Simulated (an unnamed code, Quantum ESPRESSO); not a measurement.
# Ru(0001) under a row of overlayers, part 5 of 9

Which overlayers raise and which lower the work function of Ru(0001), and does electronegativity predict it?

Quantum ESPRESSO 7.5; plane-wave DFT, PBE, GBRV ultrasoft pseudopotentials; geometry by the unnamed code with PAW datasets.

So far. Step 6 (SCF with pw.x, Si overlayer): The covered face stands at 5.05 eV against 5.07 eV when clean. Step 6 (SCF with pw.x, Si overlayer): Inside the slab this potential holds the local part of the pseudopotentials, which can be repulsive at the nuclei; only its value in the vacuum has a meaning of its own.

## (7) Projected density of states, Si overlayer

Si.pdos.in

```
&projwfc
  prefix = 'Si.esm'
  outdir = './out'
  filpdos = 'Si.pdos'
  Emin = -13.067
  Emax = -1.067
  DeltaE = 0.1
  ngauss = 0
  degauss = 0.01
/
```

Command:

```sh
OMP_NUM_THREADS=1 mpirun -n 4 projwfc.x -in Si.pdos.in > Si.pdos.out
```

Numbers of over 12 decimals in the logs are rounded to 6 here.

What it wrote:

```text
[banner, memory and clock lines left out]
Program PROJWFC v.7.5 starts

          URL

     ./out/Si.esm.save/

     IMPORTANT: XC functional enforced from input :
     Exchange-correlation= PBE
                           (   1   4   3   4   0   0   0)
     Any further DFT definition will be discarded
     Please, verify this is what you really want

     negative rho (up, down):  3.128E-01 0.000E+00

     Gaussian broadening (read from input): ngauss,degauss=   0    0.010000

     Calling projwave ....
     one sub-group per band group will be used

     linear algebra parallelized on   4 procs

  Problem Sizes
  natomwfc =           56
  nx       =           28
  nbnd     =           41
  nkstot   =           19
  npwx     =         1173
  nkb      =           90

     Atomic states used for projection
     (read from pseudopotential files):

     state #   1: atom   1 (Ru ), wfc  1 (l=0 m= 1)
     state #   2: atom   1 (Ru ), wfc  2 (l=1 m= 1)
     state #   3: atom   1 (Ru ), wfc  2 (l=1 m= 2)
     state #   4: atom   1 (Ru ), wfc  2 (l=1 m= 3)
     state #   5: atom   1 (Ru ), wfc  3 (l=2 m= 1)
     state #   6: atom   1 (Ru ), wfc  3 (l=2 m= 2)
     state #   7: atom   1 (Ru ), wfc  3 (l=2 m= 3)
     state #   8: atom   1 (Ru ), wfc  3 (l=2 m= 4)
     state #   9: atom   1 (Ru ), wfc  3 (l=2 m= 5)
     state #  10: atom   1 (Ru ), wfc  4 (l=0 m= 1)
     state #  11: atom   1 (Ru ), wfc  5 (l=1 m= 1)
     state #  12: atom   1 (Ru ), wfc  5 (l=1 m= 2)
     state #  13: atom   1 (Ru ), wfc  5 (l=1 m= 3)
     state #  14: atom   2 (Ru ), wfc  1 (l=0 m= 1)
     state #  15: atom   2 (Ru ), wfc  2 (l=1 m= 1)
     state #  16: atom   2 (Ru ), wfc  2 (l=1 m= 2)
     state #  17: atom   2 (Ru ), wfc  2 (l=1 m= 3)
     state #  18: atom   2 (Ru ), wfc  3 (l=2 m= 1)
     state #  19: atom   2 (Ru ), wfc  3 (l=2 m= 2)
     state #  20: atom   2 (Ru ), wfc  3 (l=2 m= 3)
     state #  21: atom   2 (Ru ), wfc  3 (l=2 m= 4)
     state #  22: atom   2 (Ru ), wfc  3 (l=2 m= 5)
     state #  23: atom   2 (Ru ), wfc  4 (l=0 m= 1)
     state #  24: atom   2 (Ru ), wfc  5 (l=1 m= 1)
     state #  25: atom   2 (Ru ), wfc  5 (l=1 m= 2)
     state #  26: atom   2 (Ru ), wfc  5 (l=1 m= 3)
     state #  27: atom   3 (Ru ), wfc  1 (l=0 m= 1)
     state #  28: atom   3 (Ru ), wfc  2 (l=1 m= 1)
     state #  29: atom   3 (Ru ), wfc  2 (l=1 m= 2)
     state #  30: atom   3 (Ru ), wfc  2 (l=1 m= 3)
     state #  31: atom   3 (Ru ), wfc  3 (l=2 m= 1)
     state #  32: atom   3 (Ru ), wfc  3 (l=2 m= 2)
     state #  33: atom   3 (Ru ), wfc  3 (l=2 m= 3)
     state #  34: atom   3 (Ru ), wfc  3 (l=2 m= 4)
     state #  35: atom   3 (Ru ), wfc  3 (l=2 m= 5)
     state #  36: atom   3 (Ru ), wfc  4 (l=0 m= 1)
     state #  37: atom   3 (Ru ), wfc  5 (l=1 m= 1)
     state #  38: atom   3 (Ru ), wfc  5 (l=1 m= 2)
     state #  39: atom   3 (Ru ), wfc  5 (l=1 m= 3)
     state #  40: atom   4 (Ru ), wfc  1 (l=0 m= 1)
     state #  41: atom   4 (Ru ), wfc  2 (l=1 m= 1)
     state #  42: atom   4 (Ru ), wfc  2 (l=1 m= 2)
     state #  43: atom   4 (Ru ), wfc  2 (l=1 m= 3)
     state #  44: atom   4 (Ru ), wfc  3 (l=2 m= 1)
     state #  45: atom   4 (Ru ), wfc  3 (l=2 m= 2)
     state #  46: atom   4 (Ru ), wfc  3 (l=2 m= 3)
     state #  47: atom   4 (Ru ), wfc  3 (l=2 m= 4)
     state #  48: atom   4 (Ru ), wfc  3 (l=2 m= 5)
     state #  49: atom   4 (Ru ), wfc  4 (l=0 m= 1)
     state #  50: atom   4 (Ru ), wfc  5 (l=1 m= 1)
     state #  51: atom   4 (Ru ), wfc  5 (l=1 m= 2)
     state #  52: atom   4 (Ru ), wfc  5 (l=1 m= 3)
     state #  53: atom   5 (Si ), wfc  1 (l=0 m= 1)
     state #  54: atom   5 (Si ), wfc  2 (l=1 m= 1)
     state #  55: atom   5 (Si ), wfc  2 (l=1 m= 2)
     state #  56: atom   5 (Si ), wfc  2 (l=1 m= 3)

[... projections of each state ...]
Lowdin Charges:

     Atom #   1: total charge =  15.9704, s =  2.3640,
     Atom #   1: total charge =  15.9704, p =  6.9073, pz=  2.2364, px=  2.3354, py=  2.3354,
     Atom #   1: total charge =  15.9704, d =  6.6991, dz2=  1.2899, dxz=  1.3816, dyz=  1.3816, dx2-y2=  1.3230, dxy=  1.3230,
     Atom #   2: total charge =  15.9782, s =  2.3077,
     Atom #   2: total charge =  15.9782, p =  7.0607, pz=  2.3611, px=  2.3498, py=  2.3498,
     Atom #   2: total charge =  15.9782, d =  6.6098, dz2=  1.3364, dxz=  1.2922, dyz=  1.2922, dx2-y2=  1.3446, dxy=  1.3446,
     Atom #   3: total charge =  15.9935, s =  2.3036,
     Atom #   3: total charge =  15.9935, p =  7.0480, pz=  2.3568, px=  2.3456, py=  2.3456,
     Atom #   3: total charge =  15.9935, d =  6.6418, dz2=  1.2986, dxz=  1.3488, dyz=  1.3488, dx2-y2=  1.3228, dxy=  1.3228,
     Atom #   4: total charge =  16.3343, s =  2.3460,
     Atom #   4: total charge =  16.3343, p =  7.1740, pz=  2.4029, px=  2.3855, py=  2.3855,
     Atom #   4: total charge =  16.3343, d =  6.8143, dz2=  1.3130, dxz=  1.4280, dyz=  1.4280, dx2-y2=  1.3227, dxy=  1.3227,
     Atom #   5: total charge =   3.5488, s =  1.2656,
     Atom #   5: total charge =   3.5488, p =  2.2833, pz=  0.8767, px=  0.7033, py=  0.7033,
     Atom #   5: total charge =   3.5488, d =  0.0000, dz2=  0.0000, dxz=  0.0000, dyz=  0.0000, dx2-y2=  0.0000, dxy=  0.0000,
     Spilling Parameter:   0.0026

Note: The following floating-point exceptions are signalling: IEEE_DIVIDE_BY_ZERO IEEE_UNDERFLOW_FLAG
Note: The following floating-point exceptions are signalling: IEEE_DIVIDE_BY_ZERO IEEE_UNDERFLOW_FLAG
Note: The following floating-point exceptions are signalling: IEEE_DIVIDE_BY_ZERO IEEE_UNDERFLOW_FLAG
Note: The following floating-point exceptions are signalling: IEEE_DIVIDE_BY_ZERO IEEE_UNDERFLOW_FLAG
```

Hardware: 4 MPI ranks of Arm Neoverse V2, shared host.

Numbers from this step:

| Item | Value |
| --- | --- |
| spilling of the projection | 0.0026 |

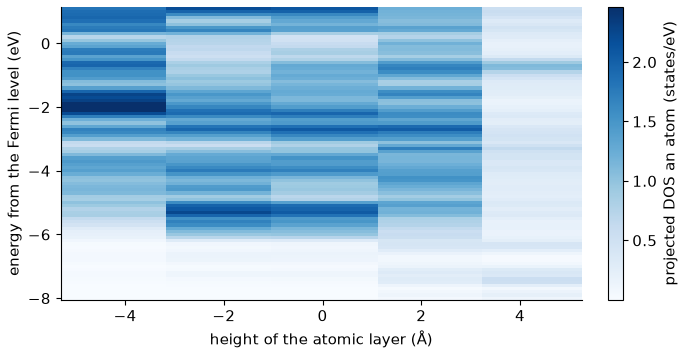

Projected DOS an atom over height of the atomic layer and energy from the Fermi level. Columns are the atomic layers from the bottom up.

The atomic orbitals miss 0.3 % of the occupied states; for empty states the projections can miss much more.

## (8) Relaxation with the unnamed code, Sn overlayer

Level of this step: plane-wave DFT, PBE, unnamed-code PAW (unnamed code).

System of this step: Ru(0001), 4 layers, one monolayer of Sn on fcc sites. The cell holds 5 atoms: 4 Ru and 1 Sn. Its edges and angles: a = 2.700 Å, b = 2.700 Å, c = 25.415 Å, α = 90.0°, β = 90.0°, γ = 60.0°. It derives from Ru. Vacuum lies along c.

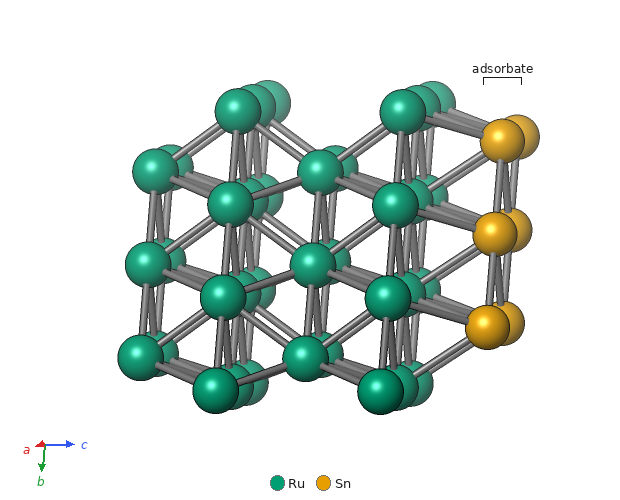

The cell of this step (ruthenium teal, tin orange). 2×3×1 cells are drawn. Some periodic images of atoms are drawn too.

input.yaml

```yaml
crystal:
  lattice:
    - [2.7, 0.0, 0.0]
    - [1.35, 2.3382685902, 0.0]
    - [0.0, 0.0, 25.4152]
  atoms:
    - { symbol: Ru, position: [0.6666666667, 0.6666666667, 0.3265762221] }
    - { symbol: Ru, position: [0.0, 0.0, 0.4107148478] }
    - { symbol: Ru, position: [0.6666666667, 0.6666666667, 0.4948534735] }
    - { symbol: Ru, position: [0.0, 0.0, 0.5789920992] }
    - { symbol: Sn, position: [0.3333333333, 0.3333333333, 0.6728688367] }
kpoints:
  mp_grid: { grid: [12, 12, 1] }
hamiltonian:
  xc: pbe
scf:
  occupations: { method: fermi_dirac, width: 0.1 }
  convergence: { dr2_threshold: 1.0e-08 }
efield:
  axis: 3
  dipole_correction: true
  ramp_position: 0.97
  ramp_width: 0.04
relax:
  f_tol: 0.01
  constraints: [{ sites: [0, 1] }]
output:
  write_potential: true
  write_density: true
  volumetric_format: npy
```

Command:

```sh
dft run input.yaml --threads 4 --pin off --max-ram 8192MiB --backend cpu --events-out ev --progress --plain --runs-dir out
```

What it wrote:

```text
[...]
Crystal: 5 atoms, lattice volume = 160.454 Å³
Basis set: ecut = 420 eV, 3199 PW (Γ), exchange–correlation on 40×40×360 points (8 copies of the dense FFT grid, shifted against one another)
Bands: 47, of which v1, the nominal top of the filled ones, is band 39 counted from 1 (38 counted from 0)
Symmetry: 6 space group operations
[...]
--- Relaxed structure (5 steps of the walk, 4 accepted, 0 SCFs on fresh bases) ---
  F+E_penalty+E_count = -29536.26947656 eV   max|allowed force component| = 8.852e-4 eV/Å
  atoms:
    - { symbol: Ru, position: [0.666667, 0.666667, 0.3265762221] }
[...]
- { symbol: Ru, position: [0.666667, 0.666667, 0.495059] }
[...]
- { symbol: Sn, position: [0.333333, 0.333333, 0.674885] }
[key lines of the parts left out:]
SCF converged after 7 iterations
Free energy (F): -29536.269477 eV
Fermi energy:    7.669620 eV
Dipole field:    D = 0.057380 V/Å  (p = 0.050881 e·Å, saw-weighted, corrected)
Work function:   Φ+ = 3.5813 eV   Φ− = 5.0396 eV
```

It took 17 s on 4 threads; peak memory 0.45 GiB; 65 s of CPU time.

Step by step:

| step | energy less that of the first step (eV) | largest force component (eV/Å) |
| --- | --- | --- |
| 1 | 0.0000 | 0.4138 |
| 2 | 0.0025 | 0.3185 |
| 3 | -0.0102 | 0.1109 |
| 4 | -0.0108 | 0.0197 |
| 5 | -0.0110 | 0.0009 |

Relaxation step 2 was tried and not accepted.

Forces are held to the 6 operations that the run works with; a distortion that breaks them can't arise in this run.

The atoms that moved most (Å):

| atom | dx | dy | dz | length |
| --- | --- | --- | --- | --- |
| Sn5 | 0.000 | 0.000 | 0.051 | 0.051 |
| Ru4 | 0.000 | 0.000 | -0.015 | 0.015 |
| Ru3 | 0.000 | 0.000 | 0.005 | 0.005 |

The relaxation lowers the energy by 2 meV an atom. Held were the atoms numbered 1 and 2; the forces quoted are those on the free ones.

Numbers from this step:

```
free energy                     : -29536.2695 eV
energy at zero smearing         : -29536.1932 eV
smearing term TS                : 0.1525 eV
Fermi energy                    : 7.670 eV
work function of the upper face : 3.581 eV
work function of the lower face : 5.040 eV
dipole along the normal         : 0.05088 e·Å
```

(Continued in part 6 of 9.)

[Logs are printed without paths, hosts, clocks, repeated set-up lines and the standing remarks that a program may print on its own settings, such as how far it seeks lower states.]

[Hosts, paths, dates, database ids (printed as entryN), source tags and the programs' standing remarks are cut or masked in the printed files.]

[Maps of the electrostatic potential energy from the unnamed code leave out the sawtooth potential of an applied field or a dipole correction, so their vacuum need not be flat; planar profiles and work functions include it.]
